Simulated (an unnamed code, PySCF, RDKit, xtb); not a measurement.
# Which structure has the formula Si3NH6F?, part 2 of 3

Task: start from the formula Si3NH6F, draw up candidate structures, narrow them down in stages, and characterise the one that lies lowest at 298.15 K.

xtb, the unnamed code and PySCF; isolated molecules.

## Step 8: Vibrations and thermal terms

The lowest few in one piece go on as finalists (c544b, c784ar drop out). Harmonic vibrations at PBE0-D3(BJ)/pcseg-1 test each finalist and give the zero-point energy and the thermal terms. The first, c339a:

Input file input.yaml:

```yaml
crystal:
  periodic: [false, false, false]
  atoms:
    - {symbol: F, position_ang: [-1.757554, 0.572365, 0.469185]}
    - {symbol: N, position_ang: [0.467430, 1.693085, -0.079885]}
    - {symbol: Si, position_ang: [-1.148867, 2.117641, 0.391623]}
    - {symbol: Si, position_ang: [1.669775, 2.962313, -0.339052]}
    - {symbol: Si, position_ang: [0.945929, -0.007629, -0.311786]}
    - {symbol: H, position_ang: [0.996042, 4.267228, -0.081371]}
    - {symbol: H, position_ang: [2.817208, 2.793613, 0.596491]}
    - {symbol: H, position_ang: [2.175388, 2.923562, -1.740179]}
    - {symbol: H, position_ang: [2.386340, 0.021747, -0.703706]}
    - {symbol: H, position_ang: [0.801471, -0.779393, 0.950700]}
    - {symbol: H, position_ang: [0.158296, -0.639047, -1.403364]}
basis:
  gaussian:
    orbitals: pcseg-1.json
hamiltonian:
  xc: {name: PBE0}
  dispersion: d3bj
scf:
  lower_state_search: "off"
phonons: {}
```

The basis set pcseg-1 is read from a file made from the Basis Set Exchange's data (not shown).

Started as:

```console
$ dft run input.yaml --threads 2 --pin off --max-ram 4350MiB --events-out events.jsonl --progress --plain --runs-dir runs
```

The log of the run (excerpt; [...] marks lines left out):

```text
Warning: RAYON_NUM_THREADS=2 ignored (pool sized by the plan → 2); use --threads N
Functional definition: PBE0
  name "PBE0"
[...]
1161 factors; integrals over basis functions are off by at most 1.9e-4 eV
[...]
mean field -27923.34158552 eV, -1026.1638761470 hartree, gradient 6.4e-6 eV, S^2 0.000000; 0 other end points of the search recorded, 0 dependent functions left out
[...]
Atom 10 at     0.158296    -0.639047    -1.403364 Å, force    -0.000245    -0.000321     0.000748 eV/Å
Dipole moment:     0.294052     0.132684    -0.073515 e Å
Vibrations: 94.04 137.04 138.28 167.38 174.61 209.46 312.67 495.51 649.38 666.58 677.29 726.25 779.92 915.71 939.41 947.05 950.19 954.33 964.23 967.44 1007.67 2246.98 2258.49 2262.01 2265.87 2277.48 2283.59 cm⁻¹, zero-point energy 1.640859 eV
Checks for a lower state left out: stability, starts, cluster_reference, orbital_swaps, neighbouring_geometries, increment
```

Wall time 92 s (2 threads of Intel Xeon Gold 6455B (Sapphire Rapids), shared host).

## Step 9: Zero-point energy and free-energy terms

At 298.15 K and 1 atm, ideal gas, rigid rotor and harmonic oscillator:

```
 label                       SMILES     spin  point group  lowest mode (cm⁻¹)  zero-point (kcal/mol)  G − E (kcal/mol)
 c339a   [F][Si][N]([SiH3])[SiH3] ‡  singlet           Cs                  94                   37.8              17.0
c544ar       F[SiH2]N1[SiH2][SiH2]1  singlet           Cs                  36                   38.1              17.3
 c544a  [F][SiH2][N]([SiH])[SiH3] ‡  singlet           Cs                  93                   37.9              17.3
```

‡ marks the bonded skeleton alone, with all bonds drawn single: no Lewis structure was assigned that passes a check against the bond lengths.

## Step 10: Last filter: a higher level

Single points at CCSD(T)/def2-SVP + MP2/def2-TZVPP - MP2/def2-SVP on the refined geometries decide the order.

c339a, CCSD(T)/def2-SVP:

input.yaml, as its differences from that of step 8:

```diff
@@ -1 +1,4 @@
+basis:
+  gaussian:
+    orbitals: def2-SVP
 crystal:
@@ -4,3 +7,3 @@
     - {symbol: F, position_ang: [-1.757554, 0.572365, 0.469185]}
-    - {symbol: N, position_ang: [0.467430, 1.693085, -0.079885]}
+    - {symbol: "N", position_ang: [0.467430, 1.693085, -0.079885]}
     - {symbol: Si, position_ang: [-1.148867, 2.117641, 0.391623]}
@@ -14,10 +17,4 @@
     - {symbol: H, position_ang: [0.158296, -0.639047, -1.403364]}
-basis:
-  gaussian:
-    orbitals: pcseg-1.json
-hamiltonian:
-  xc: {name: PBE0}
-  dispersion: d3bj
-scf:
-  lower_state_search: "off"
-phonons: {}
+correlation:
+  method: ccsd_t
+  frozen_orbitals: {"N": 1, F: 1, Si: 5, H: 0}
```

Started as:

```console
$ dft run input.yaml --threads 2 --pin off --max-ram 4350MiB --events-out events.jsonl --progress --plain --runs-dir runs
```

The log of the run (excerpt; [...] marks lines left out):

```text
Warning: RAYON_NUM_THREADS=2 ignored (pool sized by the plan → 2); use --threads N
Functional definition: HF
  name "HF"
[...]
1071 factors; integrals over basis functions are off by at most 1.2e-3 eV
[...]
mean field -27861.21542063 eV, -1023.8807816980 hartree, gradient 3.0e-6 eV, S^2 0.000000; 0 other end points of the search recorded, 0 dependent functions left out
17 core orbitals not correlated: weight in the atoms' cores, before any rotation towards them, 1.000 or more for the frozen orbitals, at most 0.000 for the correlated occupied ones
reference -27861.21542063 eV, -1023.8807816980 hartree; 15, 15 occupied and 80, 80 virtual orbitals, 1071 factors
second order -17.23770738 eV of doubles, -0.00000000 eV of singles
cycle   1  -18.08299935 eV  change   -8.5e-1 eV  update   1.2e-1
[...]
cycle  10  -18.82887128 eV  change   -8.5e-6 eV  update   1.6e-5
perturbative correction -0.49056239 eV, -0.0180278352 hartree
Total energy: -27880.53485430 eV, -1024.5907577902 hartree
```

It took 5.7 s on 2 threads of Intel Xeon Gold 6455B (Sapphire Rapids), shared host.

## Step 11: c339a at MP2/def2-TZVPP

input.yaml, as its differences from that of step 10:

```diff
@@ -2,3 +2,3 @@
   gaussian:
-    orbitals: def2-SVP
+    orbitals: def2-TZVPP
 crystal:
@@ -18,3 +18,3 @@
 correlation:
-  method: ccsd_t
+  method: mp2
   frozen_orbitals: {"N": 1, F: 1, Si: 5, H: 0}
```

Started as:

```console
$ dft run input.yaml --threads 2 --pin off --max-ram 4350MiB --events-out events.jsonl --progress --plain --runs-dir runs
```

The log of the run (excerpt; [...] marks lines left out):

```text
Warning: RAYON_NUM_THREADS=2 ignored (pool sized by the plan → 2); use --threads N
Functional definition: HF
  name "HF"
[...]
1584 factors; integrals over basis functions are off by at most 1.1e-3 eV
[...]
mean field -27875.10143922 eV, -1024.3910834689 hartree, gradient 2.3e-6 eV, S^2 0.000000; 0 other end points of the search recorded, 0 dependent functions left out
17 core orbitals not correlated: weight in the atoms' cores, before any rotation towards them, 1.000 or more for the frozen orbitals, at most 0.000 for the correlated occupied ones
reference -27875.10143922 eV, -1024.3910834689 hartree; 15, 15 occupied and 240, 240 virtual orbitals, 1584 factors
second order -22.08845561 eV of doubles, -0.00000000 eV of singles
Total energy: -27897.18989483 eV, -1025.2028192405 hartree
```

It took 6.6 s on 2 threads of Intel Xeon Gold 6455B (Sapphire Rapids), shared host; peak memory 0.73 GiB.

## Step 12: c544ar at CCSD(T)/def2-SVP

Input file input.yaml:

```yaml
crystal:
  periodic: [false, false, false]
  atoms:
    - {symbol: F, position_ang: [1.066173, 1.820049, -2.939272]}
    - {symbol: "N", position_ang: [0.794271, 1.485052, -0.209219]}
    - {symbol: Si, position_ang: [0.092294, 2.078319, -1.651970]}
    - {symbol: Si, position_ang: [1.905725, 1.972635, 1.086368]}
    - {symbol: Si, position_ang: [0.930472, -0.003568, 0.748466]}
    - {symbol: H, position_ang: [-0.087417, 3.550564, -1.559797]}
    - {symbol: H, position_ang: [-1.170833, 1.349474, -1.937592]}
    - {symbol: H, position_ang: [3.301955, 2.280835, 0.672754]}
    - {symbol: H, position_ang: [1.379346, 3.005454, 2.020583]}
    - {symbol: H, position_ang: [-0.319305, -0.436437, 1.432002]}
    - {symbol: H, position_ang: [1.608136, -1.151282, 0.085863]}
basis:
  gaussian:
    orbitals: def2-SVP
correlation:
  method: ccsd_t
  frozen_orbitals: {"N": 1, F: 1, Si: 5, H: 0}
```

Started as:

```console
$ dft run input.yaml --threads 2 --pin off --max-ram 4350MiB --events-out events.jsonl --progress --plain --runs-dir runs
```

The log of the run (excerpt; [...] marks lines left out):

```text
Warning: RAYON_NUM_THREADS=2 ignored (pool sized by the plan → 2); use --threads N
Functional definition: HF
  name "HF"
[...]
1072 factors; integrals over basis functions are off by at most 1.2e-3 eV
[...]
mean field -27860.74227417 eV, -1023.8633938862 hartree, gradient 1.8e-6 eV, S^2 0.000000; 0 other end points of the search recorded, 0 dependent functions left out
17 core orbitals not correlated: weight in the atoms' cores, before any rotation towards them, 1.000 or more for the frozen orbitals, at most 0.000 for the correlated occupied ones
reference -27860.74227417 eV, -1023.8633938862 hartree; 15, 15 occupied and 80, 80 virtual orbitals, 1072 factors
second order -17.32392210 eV of doubles, -0.00000000 eV of singles
cycle   1  -18.11078493 eV  change   -7.9e-1 eV  update   1.1e-1
[...]
cycle   9  -18.79680227 eV  change   -2.7e-5 eV  update   2.5e-5
perturbative correction -0.49768274 eV, -0.0182895033 hartree
Total energy: -27880.03675917 eV, -1024.5724531319 hartree
```

It took 6.9 s on 2 threads of Intel Xeon Gold 6455B (Sapphire Rapids), shared host.

For c544a the log finds that unrestricted Hartree-Fock orbitals lie lower, a sign to watch the closed-shell reference there.

## Step 13: Putting it together

Energies in kcal/mol from c339a; G adds the thermal terms to the CCSD(T)/def2-SVP + MP2/def2-TZVPP - MP2/def2-SVP energy. The columns left of the relaxed level are at the tight-binding geometries, except for labels with r, relaxed at the screening level.

```
 label                       SMILES     spin  r2SCAN-D4/def2-SVP  PBE0-D3(BJ)/pcseg-1  HF/def2-SVP  MP2/def2-SVP  CCSD(T)/def2-SVP + MP2/def2-TZVPP - MP2/def2-SVP    G  share at equilibrium     T1
 c339a   [F][Si][N]([SiH3])[SiH3] ‡  singlet                 0.0                  0.0          0.0           0.0                                               0.0  0.0               100.0 %  0.015
 c544a  [F][SiH2][N]([SiH])[SiH3] ‡  singlet                15.3                  9.6          8.2           9.0                                               7.7  8.0               < 0.1 %  0.015
c544ar       F[SiH2]N1[SiH2][SiH2]1  singlet                 2.3                  5.6         10.9           8.9                                               8.1  8.3               < 0.1 %  0.013
```

‡ marks the bonded skeleton alone, with all bonds drawn single: no Lewis structure was assigned that passes a check against the bond lengths.

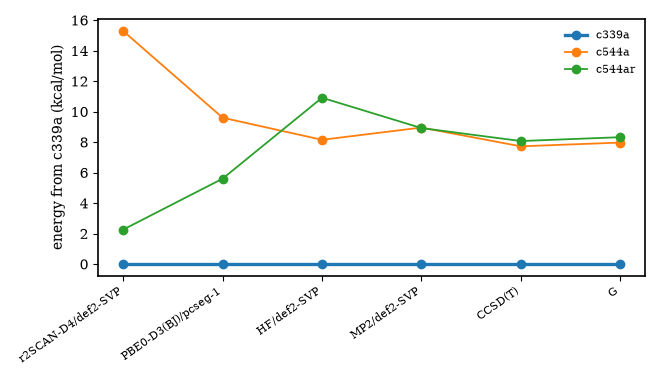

The finalists at each level, measured from c339a.

Lowest found: c339a, `[F][Si][N]([SiH3])[SiH3]` ‡, a singlet of point group Cs. Bond lengths: F1–Si3 1.663 Å, N2–Si3 1.736 Å, N2–Si4 1.767 Å, N2–Si5 1.782 Å, Si4–H6 1.491 Å, Si4–H7 1.490 Å, Si4–H8 1.490 Å, Si5–H9 1.493 Å, Si5–H10 1.487 Å, Si5–H11 1.487 Å. Some angles: F1–Si3–N2 97.3°, Si3–N2–Si4 119.8°, Si3–N2–Si5 121.2°, Si4–N2–Si5 118.9°, N2–Si4–H6 107.2°, N2–Si4–H7 110.5°, N2–Si4–H8 110.5°, N2–Si5–H9 105.9°, N2–Si5–H10 111.0°, N2–Si5–H11 111.0°.

```xyz
11

F    -1.7576    0.5724    0.4692
N     0.4674    1.6931   -0.0799
Si   -1.1489    2.1176    0.3916
Si    1.6698    2.9623   -0.3391
Si    0.9459   -0.0076   -0.3118
H     0.9960    4.2672   -0.0814
H     2.8172    2.7936    0.5965
H     2.1754    2.9236   -1.7402
H     2.3863    0.0217   -0.7037
H     0.8015   -0.7794    0.9507
H     0.1583   -0.6390   -1.4034
```

‡ marks the bonded skeleton alone, with all bonds drawn single: no Lewis structure was assigned that passes a check against the bond lengths.

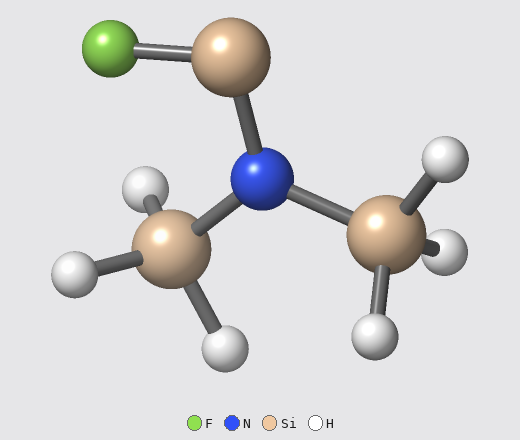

The lowest structure found, seen from a chosen angle (fluorine green, nitrogen blue, silicon light orange, hydrogen white).

## Step 14: Density, orbitals and dipole (PBE0/def2-TZVPD)

Input file input.yaml:

```yaml
crystal:
  periodic: [false, false, false]
  atoms:
    - symbol: F
      position_ang: [-1.757554, 0.572365, 0.469185]
    - symbol: N
      position_ang: [0.467430, 1.693085, -0.079885]
    - symbol: Si
      position_ang: [-1.148867, 2.117641, 0.391623]
    - symbol: Si
      position_ang: [1.669775, 2.962313, -0.339052]
    - symbol: Si
      position_ang: [0.945929, -0.007629, -0.311786]
    - symbol: H
      position_ang: [0.996042, 4.267228, -0.081371]
    - symbol: H
      position_ang: [2.817208, 2.793613, 0.596491]
    - symbol: H
      position_ang: [2.175388, 2.923562, -1.740179]
    - symbol: H
      position_ang: [2.386340, 0.021747, -0.703706]
    - symbol: H
      position_ang: [0.801471, -0.779393, 0.950700]
    - symbol: H
      position_ang: [0.158296, -0.639047, -1.403364]
basis:
  gaussian:
    orbitals: def2-TZVPD
hamiltonian:
  xc: {name: PBE0}
output: {forces: true, orbitals: {seedname: orbitals}}
```

Started as:

```console
$ dft run input.yaml --threads 2 --pin off --max-ram 4350MiB --events-out events.jsonl --progress --plain --runs-dir runs
```

The log of the run (excerpt; [...] marks lines left out):

```text
Warning: RAYON_NUM_THREADS=2 ignored (pool sized by the plan → 2); use --threads N
Functional definition: PBE0
  name "PBE0"
[...]
1570 factors; their error is unknown
[...]
mean field -27928.24668331 eV, -1026.3441351660 hartree, gradient 5.7e-5 eV, S^2 0.000000; 0 other end points of the search recorded, 0 dependent functions left out
[...]
reference -27928.24672589 eV, -1026.3441367308 hartree; 32, 32 occupied and 228, 228 virtual orbitals, 1570 factors
[...]
Atom 6 at     2.817208     2.793613     0.596491 Å, force    -0.073365     0.009546    -0.067082 eV/Å
Atom 7 at     2.175388     2.923562    -1.740179 Å, force    -0.028767     0.000998     0.095681 eV/Å
Atom 8 at     2.386340     0.021747    -0.703706 Å, force    -0.081693    -0.007894     0.021746 eV/Å
Atom 9 at     0.801471    -0.779393     0.950700 Å, force     0.007496     0.052197    -0.089864 eV/Å
Atom 10 at     0.158296    -0.639047    -1.403364 Å, force     0.053342     0.041983     0.079643 eV/Å
Dipole moment:     0.256410     0.129056    -0.063291 e Å
```

Run time: 9 s. Hardware: 2 threads of Intel Xeon Gold 6455B (Sapphire Rapids), shared host; peak memory 0.9 GiB.

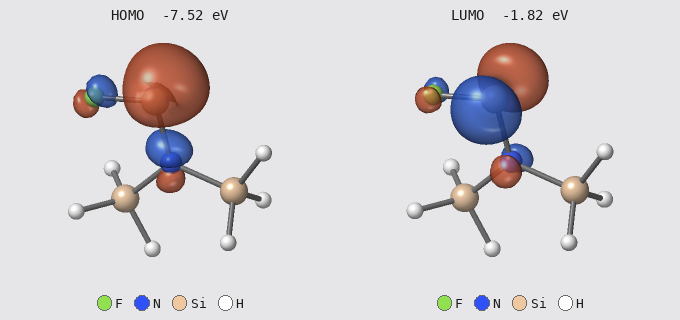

Frontier orbitals of this run, surfaces at ±0.2 Å^-3/2.

## Step 15: Frequencies after a tight-binding relaxation (GFN2-xTB)

Input file start.xyz:

```xyz
11
c339a
F     -1.757554     0.572365     0.469185
N      0.467430     1.693085    -0.079885
Si    -1.148867     2.117641     0.391623
Si     1.669775     2.962313    -0.339052
Si     0.945929    -0.007629    -0.311786
H      0.996042     4.267228    -0.081371
H      2.817208     2.793613     0.596491
H      2.175388     2.923562    -1.740179
H      2.386340     0.021747    -0.703706
H      0.801471    -0.779393     0.950700
H      0.158296    -0.639047    -1.403364
```

Started as:

```console
$ xtb start.xyz --gfn 2 --ohess tight
```

The log of the run (excerpt; [...] marks lines left out):

```text
[...]
         ::                     SUMMARY                     ::
         :::::::::::::::::::::::::::::::::::::::::::::::::::::
         :: total energy             -15.998920178535 Eh    ::
         :: gradient norm              0.000098803352 Eh/a0 ::
         :: HOMO-LUMO gap              3.331483184170 eV    ::
         ::.................................................::
         :: SCC energy               -16.104701605331 Eh    ::
         :: -> isotropic ES            0.056801727011 Eh    ::
         :: -> anisotropic ES         -0.002207047867 Eh    ::
         :: -> anisotropic XC         -0.002835841937 Eh    ::
         :: -> dispersion             -0.010179935455 Eh    ::
         :: repulsion energy           0.105781426796 Eh    ::
         :: add. restraining           0.000000000000 Eh    ::
         :: total charge              -0.000000000000 e     ::
         :::::::::::::::::::::::::::::::::::::::::::::::::::::
[...]
          | TOTAL ENERGY              -15.998920178535 Eh   |
          | TOTAL ENTHALPY            -15.932460557382 Eh   |
          | TOTAL FREE ENERGY         -15.976780424119 Eh   |
          | GRADIENT NORM               0.000098792284 Eh/α |
[...]
```

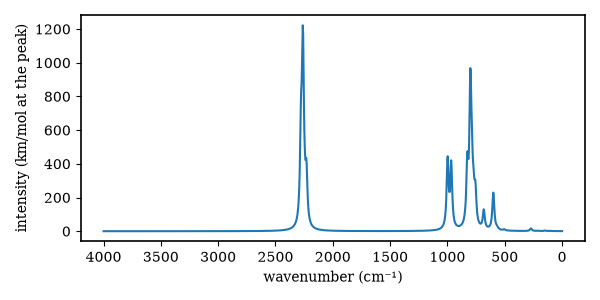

Harmonic infrared spectrum, unscaled, lines broadened by 10 cm⁻¹.

## Step 16: Electronic excitations (TD-B3LYP/def2-SVPD)

An in-house driver calls PySCF's response routines at TD-B3LYP/def2-SVPD; it has no typed input.

The log of the run:

```text
coarse grid: 10744 points
cycle   1  E = -1026.2343961329  dE =  8.004e-02  |g| = 6.976e-01  |ddm| = 3.798e+00
cycle   2  E = -1025.9840530496  dE =  2.503e-01  |g| = 1.318e+00  |ddm| = 1.837e+00
cycle   3  E = -1026.3294863880  dE = -3.454e-01  |g| = 6.456e-02  |ddm| = 1.158e+00
cycle   4  E = -1026.3305376335  dE = -1.051e-03  |g| = 3.087e-02  |ddm| = 1.757e-01
cycle   5  E = -1026.3307496591  dE = -2.120e-04  |g| = 1.871e-02  |ddm| = 4.951e-02
cycle   6  E = -1026.3308170400  dE = -6.738e-05  |g| = 1.574e-03  |ddm| = 1.622e-02
cycle   7  E = -1026.3308177602  dE = -7.202e-07  |g| = 4.222e-04  |ddm| = 3.249e-03
final grid: 90608 points
cycle   8  E = -1026.4553736732  dE = -6.587e-06  |g| = 2.688e-03  |ddm| = 3.685e-02
cycle   9  E = -1026.4553690508  dE =  4.622e-06  |g| = 5.329e-03  |ddm| = 7.555e-03
cycle  10  E = -1026.4553752237  dE = -6.173e-06  |g| = 2.245e-04  |ddm| = 4.943e-03
cycle  11  E = -1026.4553752376  dE = -1.391e-08  |g| = 7.049e-05  |ddm| = 4.356e-04
cycle  12  E = -1026.4553752387  dE = -1.017e-09  |g| = 3.568e-05  |ddm| = 1.081e-04
cycle  13  E = -1026.4553752389  dE = -2.333e-10  |g| = 8.057e-06  |ddm| = 3.611e-05
converged SCF energy = -1026.4553752389

Static polarisability (au): isotropic 89.767, principal 75.767 92.971 100.564

Singlet excitations
state   eV       nm        f      main configurations
  1   4.8653    254.8   0.07450   H->L 0.97
  2   5.5100    225.0   0.04903   H-1->L 0.94
  3   6.3317    195.8   0.19782   H->L+1 0.93
  4   6.6143    187.4   0.00038   H-2->L 0.92
  5   6.6419    186.7   0.00040   H-1->L+1 0.93
  6   6.7013    185.0   0.05651   H->L+2 0.96
  7   6.8399    181.3   0.02012   H->L+3 0.99
  8   6.9597    178.1   0.00281   H-4->L 0.96

Triplet excitations (Tamm-Dancoff, eV): 3.0389 4.6248 5.2141
```

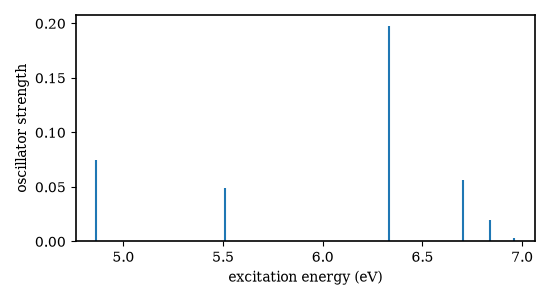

Vertical excitations as sticks.

The roots found:

```
excited state  energy (eV)  strength
            1        4.865    0.0745
            2        5.510    0.0490
            3        6.332    0.1978
            4        6.614    0.0004
            5        6.642    0.0004
            6        6.701    0.0565
            7        6.840    0.0201
            8        6.960    0.0028
```

## Step 17: NMR shieldings (GIAO PBE0/pcSseg-1)

An in-house driver calls PySCF's response routines at GIAO PBE0/pcSseg-1; it has no typed input.

The log of the run:

```text
coarse grid: 10744 points
cycle   1  E = -1026.0803042966  dE =  8.307e-02  |g| = 6.721e-01  |ddm| = 3.013e+00
cycle   2  E = -1025.9294824220  dE =  1.508e-01  |g| = 1.138e+00  |ddm| = 1.136e+00
cycle   3  E = -1026.1624623459  dE = -2.330e-01  |g| = 5.041e-02  |ddm| = 7.515e-01
cycle   4  E = -1026.1629605591  dE = -4.982e-04  |g| = 1.752e-02  |ddm| = 7.708e-02
cycle   5  E = -1026.1630130097  dE = -5.245e-05  |g| = 1.089e-02  |ddm| = 2.471e-02
cycle   6  E = -1026.1630357906  dE = -2.278e-05  |g| = 1.281e-03  |ddm| = 7.449e-03
cycle   7  E = -1026.1630361597  dE = -3.691e-07  |g| = 3.302e-04  |ddm| = 1.686e-03
final grid: 90608 points
cycle   8  E = -1026.1929153533  dE = -9.176e-06  |g| = 4.631e-03  |ddm| = 1.110e-02
cycle   9  E = -1026.1929053394  dE =  1.001e-05  |g| = 8.124e-03  |ddm| = 8.721e-03
cycle  10  E = -1026.1929197309  dE = -1.439e-05  |g| = 5.178e-04  |ddm| = 5.824e-03
cycle  11  E = -1026.1929197667  dE = -3.577e-08  |g| = 2.306e-04  |ddm| = 5.428e-04
cycle  12  E = -1026.1929197746  dE = -7.856e-09  |g| = 4.067e-05  |ddm| = 1.371e-04
cycle  13  E = -1026.1929197749  dE = -2.997e-10  |g| = 1.231e-05  |ddm| = 5.058e-05
converged SCF energy = -1026.1929197749

GIAO shielding tensors (ppm)
atom      isotropic    diamagn.    paramagn.     s11        s22        s33       span
  0 F      163.903     474.437    -310.534    -71.847    276.120    287.435    359.281
  1 N      140.679     334.123    -193.444    -48.934    221.249    249.723    298.657
  2 Si     225.739     877.810    -652.072    -77.092    277.172    477.136    554.228
  3 Si     409.829     877.762    -467.933    366.470    406.120    456.898     90.428
  4 Si     407.822     880.951    -473.129    377.599    389.412    456.456     78.857
  5 H       26.235      27.093      -0.857     23.416     25.197     30.093      6.678
  6 H       26.703      27.232      -0.529     23.162     24.967     31.980      8.818
  7 H       26.702      27.178      -0.477     23.164     24.970     31.971      8.807
  8 H       26.816      30.416      -3.600     23.227     26.149     31.071      7.844
  9 H       26.385      30.450      -4.065     22.941     24.704     31.512      8.571
 10 H       26.389      30.394      -4.005     22.947     24.694     31.527      8.579
```

Isotropic shieldings (absolute, not shifts):

```
atoms  shielding (ppm)
   F1            163.9
   N2            140.7
  Si3            225.7
  Si4            409.8
  Si5            407.8
   H6            26.24
   H7            26.70
   H8            26.70
   H9            26.82
  H10            26.39
  H11            26.39
```

[end of part 2 of 3]
